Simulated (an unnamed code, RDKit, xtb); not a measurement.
**Isomers of C7H10, a sample narrowed down**

A sample of isomers of C7H10 is drawn. Aim: find which of them has the lowest free energy at 298.15 K, then its properties. The sample is small against all isomers, and the most stable one of this formula need not be in it.

Plan: many cheap relaxations first (GFN2-xTB), then density-functional screening, relaxation at B3LYP-D3(BJ)/def2-SVP, vibrations (at GFN2-xTB) and a final energy. The numbers are computed, not measured.

## 1. Candidates

Isomers were taken from a list of plausible structures; this is a sample, not all of them. That gives 7 candidates.

Candidates are built by distance geometry, with a force field where one applies, in up to four conformers (letters a to d).

## 2. Cheap relaxation of all starts

All 7 starts are relaxed the same way. One of them, c472a (taken from a list of positional isomers, embedded by distance geometry and MMFF94), in full:

Contents of start.xyz:

```xyz
17
c472a
C      0.555116    -1.812808    -0.286584
C     -0.167548    -0.546811    -0.182393
C     -1.007874     0.011162    -1.088406
C     -1.534462     1.346647    -0.629433
C     -3.035332     1.345404    -0.509453
C     -0.865336     1.414159     0.768597
C     -0.092160     0.345858     1.023430
H      1.616750    -1.632015    -0.176838
H      0.385409    -2.338321    -1.200374
H      0.228400    -2.498474     0.550915
H     -1.280425    -0.415600    -2.066024
H     -1.179466     2.103017    -1.239691
H     -3.503982     1.199233    -1.491991
H     -3.430601     0.509434     0.161869
H     -3.413043     2.314235    -0.108924
H     -0.979423     2.250135     1.396310
H      0.482246     0.145258     1.843036
```

Run with:

```sh
$ xtb start.xyz --gfn 2 --opt
```

The log of the run, shortened:

```text
* xtb version 6.7.1
[...]
          :  # basis functions                  38          :
[...]
          :  # electrons                        38          :
[...]
          :  Hamiltonian                  GFN2-xTB          :
[...]
          :  net charge                          0          :
          :  unpaired electrons                  0          :
[...]
   *** convergence criteria satisfied after 10 iterations ***
[...]
   *** GEOMETRY OPTIMIZATION CONVERGED AFTER 6 ITERATIONS ***
[...]
   *** convergence criteria satisfied after 3 iterations ***
[...]
         ::                     SUMMARY                     ::
         :::::::::::::::::::::::::::::::::::::::::::::::::::::
         :: total energy             -20.050425848705 Eh    ::
         :: gradient norm              0.000747257287 Eh/a0 ::
         :: HOMO-LUMO gap              3.691729421332 eV    ::
         ::.................................................::
         :: SCC energy               -20.404750036912 Eh    ::
         :: -> isotropic ES            0.003327014407 Eh    ::
         :: -> anisotropic ES          0.005078381760 Eh    ::
         :: -> anisotropic XC          0.013634840779 Eh    ::
         :: -> dispersion             -0.011317673654 Eh    ::
         :: repulsion energy           0.354324188207 Eh    ::
         :: add. restraining           0.000000000000 Eh    ::
         :: total charge              -0.000000000000 e     ::
         :::::::::::::::::::::::::::::::::::::::::::::::::::::
[...]
        19        2.0000           -0.3639523              -9.9036 (HOMO)
        20                         -0.2282838              -6.2119 (LUMO)
[...]
     #   Z          covCN         q      C6AA      α(0)
     1   6          3.754    -0.104    22.552     6.772
     2   6          3.041     0.006    27.860     8.657
     3   6          3.001    -0.063    29.546     8.916
     4   6          3.935    -0.015    20.784     6.479
     5   6          3.754    -0.095    22.367     6.744
     6   6          2.990    -0.048    29.191     8.863
     7   6          3.004    -0.047    29.141     8.855
     8   1          0.925     0.043     2.411     2.428
     9   1          0.925     0.037     2.488     2.466
    10   1          0.925     0.043     2.403     2.424
    11   1          0.926     0.023     2.689     2.564
    12   1          0.924     0.052     2.293     2.368
    13   1          0.925     0.039     2.456     2.451
    14   1          0.925     0.040     2.446     2.446
[...]
molecular dipole:
                 x           y           z       tot (Debye)
 q only:       -0.099       0.020      -0.086
   full:       -0.090       0.039      -0.088       0.336
molecular quadrupole (traceless):
[...]
          | TOTAL ENERGY              -20.050425848705 Eh   |
          | GRADIENT NORM               0.000747257287 Eh/α |
          | HOMO-LUMO GAP               3.691729421332 eV   |
           -------------------------------------------------
[...]
```

## 3. What the search left

7 of the 7 relaxations converged. 7 distinct structures remain:

| label | start | SMILES after | spin | energy (kcal/mol) |
| --- | --- | --- | --- | --- |
| c265a | drawn | CC1=CC=C(C)C1 | singlet | 0.0 |
| c090a | drawn | CC1=CCC(C)=C1 | singlet | 0.1 |
| c488a | drawn | CC1=CCC=C1C | singlet | 0.2 |
| c561a | drawn | CC1=C(C)CC=C1 | singlet | 0.9 |
| c884a | drawn | CC1=CC=C[C@@H]1C | singlet | 4.2 |
| c472a | drawn | CC1=C[C@@H](C)C=C1 | singlet | 4.4 |
| c511a | drawn | CC1(C)C=CC=C1 | singlet | 7.3 |

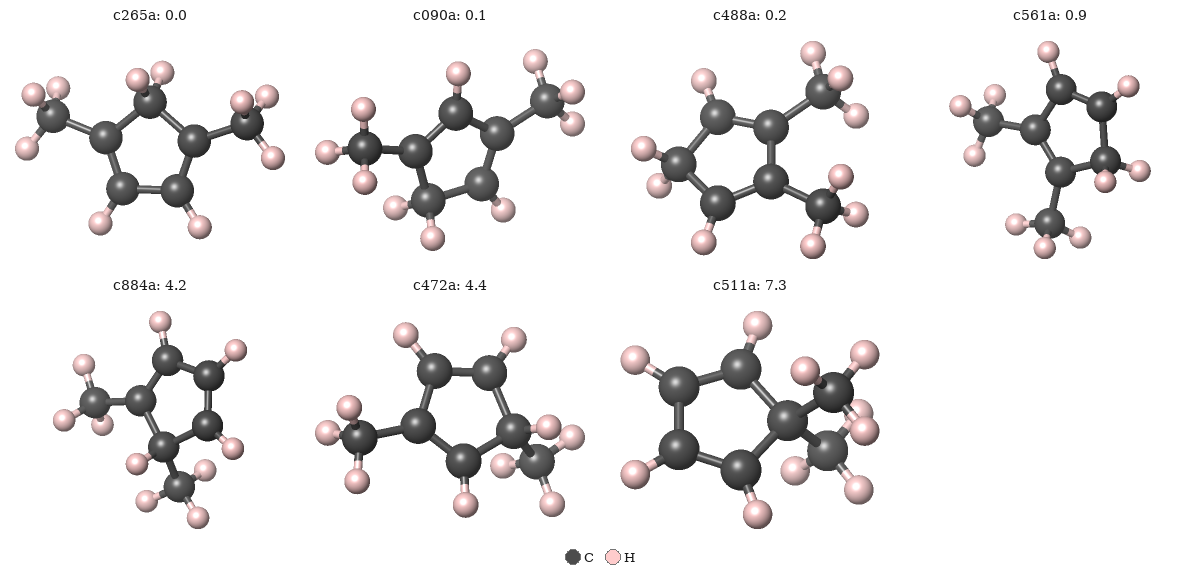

The 7 lowest minima that did not fall apart, with their GFN2-xTB energies in kcal/mol.

## 4. Screening with a density functional

A choice of the minima (the low ones first, few conformers of a pattern, up to a cap) and the lowest that fell apart get a single point at r2SCAN-D4/def2-SVP on the tight-binding geometry, and one at HF/STO-3G for comparison. Some singlets are also tried as triplets at the same geometry (label ending in t). The first, c265a:

Contents of input.yaml:

```yaml
crystal:
  periodic: [false, false, false]
  atoms:
    - {symbol: C, position_ang: [1.002807, -1.231420, 0.602717]}
    - {symbol: C, position_ang: [-0.285431, -0.642311, 0.147213]}
    - {symbol: C, position_ang: [-1.451595, -1.259298, -0.097292]}
    - {symbol: C, position_ang: [-2.437383, -0.289436, -0.524961]}
    - {symbol: C, position_ang: [-1.887858, 0.934322, -0.548095]}
    - {symbol: C, position_ang: [-2.514813, 2.230954, -0.922916]}
    - {symbol: C, position_ang: [-0.453702, 0.826438, -0.116331]}
    - {symbol: H, position_ang: [1.321622, -0.780116, 1.542824]}
    - {symbol: H, position_ang: [0.901661, -2.304149, 0.748242]}
    - {symbol: H, position_ang: [1.788417, -1.052364, -0.132252]}
    - {symbol: H, position_ang: [-1.651513, -2.311880, 0.001295]}
    - {symbol: H, position_ang: [-3.452272, -0.539444, -0.779818]}
    - {symbol: H, position_ang: [-3.556735, 2.086088, -1.197423]}
    - {symbol: H, position_ang: [-2.467607, 2.935225, -0.091711]}
    - {symbol: H, position_ang: [-1.991082, 2.681008, -1.767003]}
    - {symbol: H, position_ang: [0.229252, 1.178980, -0.891494]}
    - {symbol: H, position_ang: [-0.258196, 1.420137, 0.779316]}
basis:
  gaussian:
    orbitals: def2-SVP
total_charge: 0
hamiltonian:
  xc: r2scan
  dispersion: d4
scf:
  lower_state_search: "off"
output:
  orbitals: {seedname: orbitals}
```

Run with:

```sh
$ dft run input.yaml --threads 2 --pin off --max-ram 5220MiB --events-out events.jsonl --progress --plain --runs-dir runs
```

The log of the run, shortened:

```text
Warning: RAYON_NUM_THREADS=2 ignored (pool sized by the plan → 2); use --threads N
Functional definition: r2SCAN
  name "r2SCAN"
[...]
1686 factors; their error is unknown
[...]
mean field -7411.48878700 eV, -272.3671892345 hartree, gradient 6.6e-6 eV, S^2 0.000000; 0 other end points of the search recorded, 0 dependent functions left out
reference -7411.48879891 eV, -272.3671896722 hartree; 26, 26 occupied and 122, 122 virtual orbitals, 1686 factors
Total energy: -7411.59413661 eV, -272.3710607614 hartree
Checks for a lower state left out: stability, starts, cluster_reference, orbital_swaps, neighbouring_geometries, increment
```

Wall time 3.3 s (2 threads of Arm Neoverse V2, shared host); peak memory 0.18 GiB.

Relative energies in kcal/mol, each column from its lowest structure that stays in one piece:

| label | SMILES | spin | GFN2-xTB | HF/STO-3G | r2SCAN-D4/def2-SVP |
| --- | --- | --- | --- | --- | --- |
| c488a | CC1=CCC=C1C | singlet | 0.2 | 0.8 | 0.0 |
| c090a | CC1=CCC(C)=C1 | singlet | 0.1 | 0.2 | 0.3 |
| c265a | CC1=CC=C(C)C1 | singlet | 0.0 | 0.0 | 0.5 |
| c561a | CC1=C(C)CC=C1 | singlet | 0.9 | 1.1 | 0.9 |
| c884a | CC1=CC=C[C@@H]1C | singlet | 4.2 | 4.2 | 3.8 |
| c472a | CC1=C[C@@H](C)C=C1 | singlet | 4.4 | 4.2 | 4.2 |
| c511a | CC1(C)C=CC=C1 | singlet | 7.3 | 8.0 | 7.5 |
| c265at | CC1=CC=C(C)C1 | triplet | – | – | 65.2 |
| c090at | CC1=CCC(C)=C1 | triplet | – | – | 68.9 |
| c488at | CC1=CCC=C1C | triplet | – | – | 70.9 |

## 5. Relaxing the best candidates

6 candidates are relaxed at B3LYP-D3(BJ)/def2-SVP (chosen among the lowest in one piece). The first, c488a:

Contents of input.yaml:

```yaml
crystal:
  periodic: [false, false, false]
  atoms:
    - {symbol: C, position_ang: [0.551133, -1.074658, 0.035986]}
    - {symbol: C, position_ang: [-0.803196, -0.461159, -0.052828]}
    - {symbol: C, position_ang: [-1.991428, -1.064102, 0.100207]}
    - {symbol: C, position_ang: [-3.094182, -0.072515, -0.073057]}
    - {symbol: C, position_ang: [-2.348069, 1.190867, -0.348561]}
    - {symbol: C, position_ang: [-1.027566, 0.956672, -0.335157]}
    - {symbol: C, position_ang: [0.075867, 1.931614, -0.560497]}
    - {symbol: H, position_ang: [1.084565, -0.957544, -0.907273]}
    - {symbol: H, position_ang: [0.476724, -2.134546, 0.266445]}
    - {symbol: H, position_ang: [1.139745, -0.588244, 0.813623]}
    - {symbol: H, position_ang: [-2.167642, -2.102415, 0.315769]}
    - {symbol: H, position_ang: [-3.713628, 0.007439, 0.823559]}
    - {symbol: H, position_ang: [-3.759266, -0.341781, -0.897094]}
    - {symbol: H, position_ang: [-2.835972, 2.131865, -0.527506]}
    - {symbol: H, position_ang: [-0.324433, 2.923420, -0.756668]}
    - {symbol: H, position_ang: [0.723450, 1.981971, 0.314713]}
    - {symbol: H, position_ang: [0.686985, 1.625747, -1.409418]}
basis:
  gaussian: {orbitals: def2-SVP}
scf: {lower_state_search: off}
hamiltonian: {xc: {name: B3LYP}, dispersion: d3bj}
relax: {f_tol: 0.006}
```

Run with:

```sh
$ dft run input.yaml --threads 2 --pin off --max-ram 5220MiB --events-out events.jsonl --progress --plain --runs-dir runs
```

The log of the run, shortened:

```text
Warning: RAYON_NUM_THREADS=2 ignored (pool sized by the plan → 2); use --threads N
[...]
Functional definition: B3LYP
  name "B3LYP"
[...]
1724 factors; integrals over basis functions are off by at most 3.1e-4 eV
[...]
mean field -7416.28099393 eV, -272.5432995911 hartree, gradient 2.4e-6 eV, S^2 0.000000; 0 other end points of the search recorded, 0 dependent functions left out
[...]
reference -7416.28125439 eV, -272.5433091630 hartree; 26, 26 occupied and 122, 122 virtual orbitals, 1724 factors
relax step   1: F+E_penalty+E_count = -7416.98511609 eV  Δ(F+E_penalty+E_count) = +0.000e0 eV  max|allowed force component| = 6.115e-1 eV/Å  Δτ_max = 0.0000 Å  (15 SCF iters, accepted)
[...]
relax step   5: F+E_penalty+E_count = -7417.05545274 eV  Δ(F+E_penalty+E_count) = -2.361e-5 eV  max|allowed force component| = 8.861e-3 eV/Å  Δτ_max = 0.0021 Å  (13 SCF iters, accepted)
[...]
Atom 8 at     0.496337    -2.164470     0.262782 Å, force     0.000336     0.000013    -0.000150 eV/Å
Atom 9 at     1.162357    -0.610638     0.828345 Å, force    -0.000035     0.000023     0.000206 eV/Å
Atom 10 at    -2.166644    -2.136568     0.324384 Å, force    -0.000464     0.000422    -0.000227 eV/Å
Atom 11 at    -3.747196     0.004300     0.829354 Å, force    -0.000087     0.000089     0.000040 eV/Å
Atom 12 at    -3.791862    -0.347804    -0.898673 Å, force     0.000239    -0.000045     0.000105 eV/Å
Atom 13 at    -2.846750     2.164342    -0.534427 Å, force    -0.000288    -0.000547     0.000047 eV/Å
Atom 14 at    -0.313509     2.956145    -0.762146 Å, force     0.000338     0.000096     0.000063 eV/Å
Atom 15 at     0.747033     2.004324     0.308842 Å, force     0.000169    -0.000147     0.000003 eV/Å
Atom 16 at     0.703921     1.650062    -1.423051 Å, force     0.000150     0.000028    -0.000159 eV/Å
Dipole moment:     0.041628     0.006113    -0.002348 e Å
Checks for a lower state left out: stability, starts, cluster_reference, orbital_swaps, neighbouring_geometries, increment
```

Wall time 27 s (2 threads of Arm Neoverse V2, shared host); peak memory 0.39 GiB.

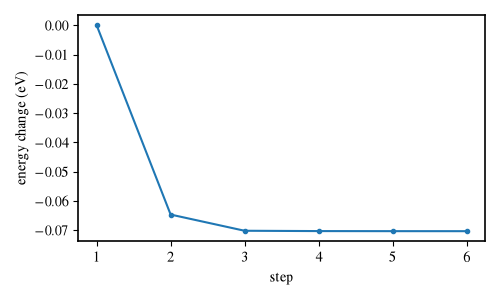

Energy along the run, all evaluated steps.

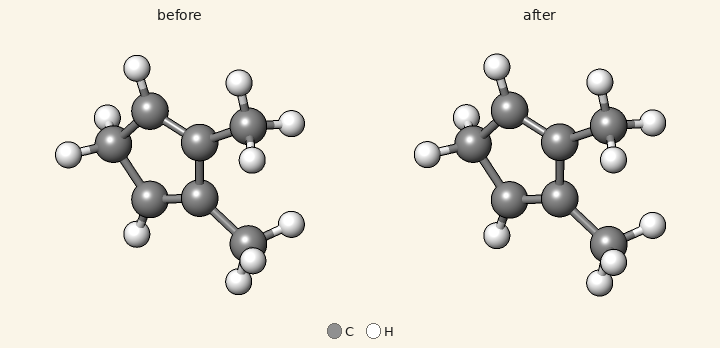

Before and after, at one scale.

After the run. Some bond lengths: C1–C2 1.497 Å, C2–C3 1.354 Å, C3–C4 1.503 Å, C4–C5 1.503 Å, C2–C6 1.485 Å, C5–C6 1.354 Å, C6–C7 1.497 Å, C1–H8 1.104 Å, C1–H9 1.100 Å, C1–H10 1.104 Å, C3–H11 1.091 Å, C4–H12 1.107 Å, C4–H13 1.107 Å, C5–H14 1.091 Å, C7–H15 1.100 Å, C7–H16 1.104 Å. Some angles: C1–C2–C3 127.9°, C1–C2–C6 123.4°, C3–C2–C6 108.7°, C2–C3–C4 109.7°, C3–C4–C5 103.2°, C4–C5–C6 109.7°, C2–C6–C5 108.7°, C2–C6–C7 123.4°, C5–C6–C7 127.9°, C2–C1–H8 111.3°.

## 6. Ranking at B3LYP-D3(BJ)/def2-SVP

| label | spin | r2SCAN-D4/def2-SVP (kcal/mol) | B3LYP-D3(BJ)/def2-SVP, relaxed (kcal/mol) | time |
| --- | --- | --- | --- | --- |
| c488a | singlet | 0.0 | 0.0 | 27 s |
| c090a | singlet | 0.3 | 0.3 | 26 s |
| c265a | singlet | 0.5 | 0.4 | 22 s |
| c561a | singlet | 0.9 | 0.8 | 27 s |
| c884a | singlet | 3.8 | 3.5 | 40 s |
| c472a | singlet | 4.2 | 3.8 | 40 s |

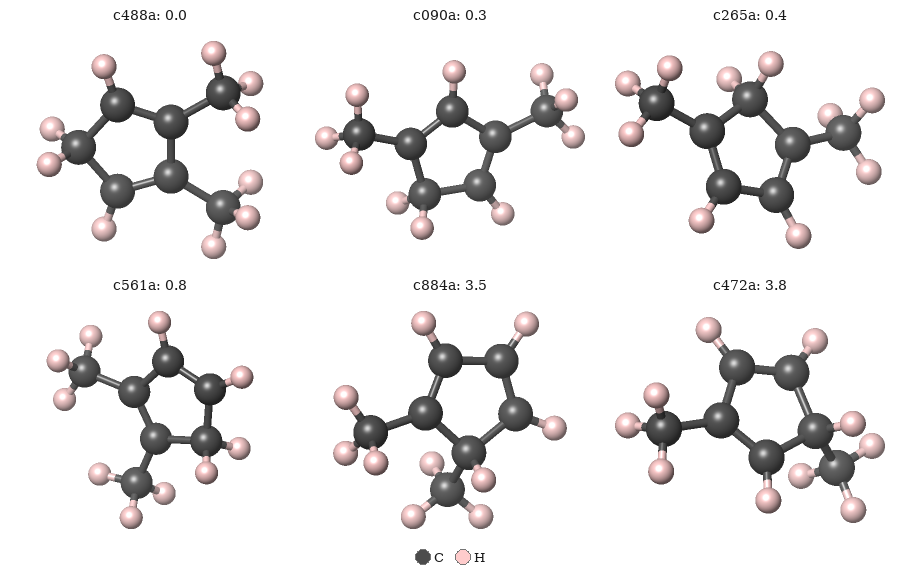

The relaxed structures, with energies at B3LYP-D3(BJ)/def2-SVP in kcal/mol.

## 7. Vibrations and thermal terms

The lowest few go on as finalists. In this search the thermal terms come from GFN2-xTB at its own nearest minimum. The first, c488a:

Contents of start.xyz:

```xyz
17
c488a
C      0.555687    -1.089151     0.040175
C     -0.805327    -0.472241    -0.050013
C     -2.005201    -1.079928     0.104845
C     -3.108100    -0.074531    -0.071561
C     -2.366051     1.202067    -0.350834
C     -1.032865     0.966710    -0.337307
C      0.075686     1.946595    -0.565361
H      1.115571    -0.966582    -0.903109
H      0.496337    -2.164470     0.262782
H      1.162357    -0.610638     0.828345
H     -2.166644    -2.136568     0.324384
H     -3.747196     0.004300     0.829354
H     -3.791862    -0.347804    -0.898673
H     -2.846750     2.164342    -0.534427
H     -0.313509     2.956145    -0.762146
H      0.747033     2.004324     0.308842
H      0.703921     1.650062    -1.423051
```

Run with:

```sh
$ xtb start.xyz --gfn 2 --ohess tight
```

The log of the run, shortened:

```text
* xtb version 6.7.1
[...]
          :  # basis functions                  38          :
[...]
          :  # electrons                        38          :
[...]
          :  Hamiltonian                  GFN2-xTB          :
[...]
          :  net charge                          0          :
          :  unpaired electrons                  0          :
[...]
   *** convergence criteria satisfied after 10 iterations ***
[...]
   *** GEOMETRY OPTIMIZATION CONVERGED AFTER 6 ITERATIONS ***
[...]
   *** convergence criteria satisfied after 3 iterations ***
[...]
         ::                     SUMMARY                     ::
         :::::::::::::::::::::::::::::::::::::::::::::::::::::
         :: total energy             -20.057043592004 Eh    ::
         :: gradient norm              0.000076163772 Eh/a0 ::
         :: HOMO-LUMO gap              3.762867696359 eV    ::
         ::.................................................::
         :: SCC energy               -20.412388450055 Eh    ::
         :: -> isotropic ES            0.003976918271 Eh    ::
         :: -> anisotropic ES          0.005140403242 Eh    ::
         :: -> anisotropic XC          0.012804914672 Eh    ::
         :: -> dispersion             -0.011410833038 Eh    ::
         :: repulsion energy           0.355344858051 Eh    ::
         :: add. restraining           0.000000000000 Eh    ::
         :: total charge              -0.000000000000 e     ::
         :::::::::::::::::::::::::::::::::::::::::::::::::::::
[...]
        19        2.0000           -0.3588029              -9.7635 (HOMO)
        20                         -0.2205201              -6.0007 (LUMO)
[...]
molecular dipole:
                 x           y           z       tot (Debye)
 q only:        0.057       0.008      -0.003
   full:        0.036       0.005      -0.002       0.093
molecular quadrupole (traceless):
[...]
          | TOTAL ENERGY              -20.057043592004 Eh   |
          | TOTAL ENTHALPY            -19.903033949548 Eh   |
          | TOTAL FREE ENERGY         -19.941962922659 Eh   |
          | GRADIENT NORM               0.000076153648 Eh/α |
[...]
```

## 8. Zero-point energy and free-energy terms

As xtb prints them, at 298.15 K, with its own treatment of low modes:

| label | SMILES | spin | lowest mode (cm⁻¹) | zero-point (kcal/mol) | G − E (kcal/mol) |
| --- | --- | --- | --- | --- | --- |
| c488a | CC1=CCC=C1C | singlet | 114 | 91.3 | 72.2 |
| c090a | CC1=CCC(C)=C1 | singlet | 97 | 91.3 | 71.5 |
| c265a | CC1=CC=C(C)C1 | singlet | 98 | 91.3 | 71.9 |
| c561a | CC1=C(C)CC=C1 | singlet | 29 | 91.2 | 71.1 |
| c884a | CC1=CC=C[C@@H]1C | singlet | 105 | 91.7 | 72.2 |
| c472a | CC1=C[C@@H](C)C=C1 | singlet | 105 | 91.7 | 72.1 |

## 9. The final energy

Each finalist gets a single point at CCSD(T)/def2-SVP + MP2/def2-TZVPP - MP2/def2-SVP.

c488a, CCSD(T)/def2-SVP:

Contents of input.yaml:

```yaml
crystal:
  periodic: [false, false, false]
  atoms:
    - symbol: C
      position_ang: [0.555687, -1.089151, 0.040175]
    - symbol: C
      position_ang: [-0.805327, -0.472241, -0.050013]
    - symbol: C
      position_ang: [-2.005201, -1.079928, 0.104845]
    - symbol: C
      position_ang: [-3.108100, -0.074531, -0.071561]
    - symbol: C
      position_ang: [-2.366051, 1.202067, -0.350834]
    - symbol: C
      position_ang: [-1.032865, 0.966710, -0.337307]
    - symbol: C
      position_ang: [0.075686, 1.946595, -0.565361]
    - symbol: H
      position_ang: [1.115571, -0.966582, -0.903109]
    - symbol: H
      position_ang: [0.496337, -2.164470, 0.262782]
    - symbol: H
      position_ang: [1.162357, -0.610638, 0.828345]
    - symbol: H
      position_ang: [-2.166644, -2.136568, 0.324384]
    - symbol: H
      position_ang: [-3.747196, 0.004300, 0.829354]
    - symbol: H
      position_ang: [-3.791862, -0.347804, -0.898673]
    - symbol: H
      position_ang: [-2.846750, 2.164342, -0.534427]
    - symbol: H
      position_ang: [-0.313509, 2.956145, -0.762146]
    - symbol: H
      position_ang: [0.747033, 2.004324, 0.308842]
    - symbol: H
      position_ang: [0.703921, 1.650062, -1.423051]
basis:
  gaussian: {orbitals: def2-SVP}
correlation: {method: ccsd_t, frozen_orbitals: {H: 0, C: 1}}
```

Run with:

```sh
$ dft run input.yaml --threads 2 --pin off --max-ram 5220MiB --events-out events.jsonl --progress --plain --runs-dir runs
```

The log of the run, shortened:

```text
Warning: RAYON_NUM_THREADS=2 ignored (pool sized by the plan → 2); use --threads N
Functional definition: HF
  name "HF"
[...]
1547 factors; integrals over basis functions are off by at most 1.5e-3 eV
[...]
mean field -7365.46972067 eV, -270.6760197400 hartree, gradient 2.0e-6 eV, S^2 0.000000; 0 other end points of the search recorded, 0 dependent functions left out; unrestricted orbitals would lower it
7 core orbitals not correlated: weight in the atoms' cores, before any rotation towards them, 1.000 or more for the frozen orbitals, at most 0.000 for the correlated occupied ones
reference -7365.46972067 eV, -270.6760197400 hartree; 19, 19 occupied and 122, 122 virtual orbitals, 1547 factors
second order -25.91997151 eV of doubles, -0.00000000 eV of singles
cycle   1  -26.87387839 eV  change   -9.5e-1 eV  update   1.1e-1
[...]
cycle   9  -27.75046733 eV  change    1.5e-5 eV  update   2.5e-5
perturbative correction -1.06304085 eV, -0.0390660306 hartree
Total energy: -7394.28322885 eV, -271.7348966352 hartree
```

Wall time 67 s (2 threads of Arm Neoverse V2, shared host); peak memory 1.4 GiB.

(Continued in part 2 of 2.)
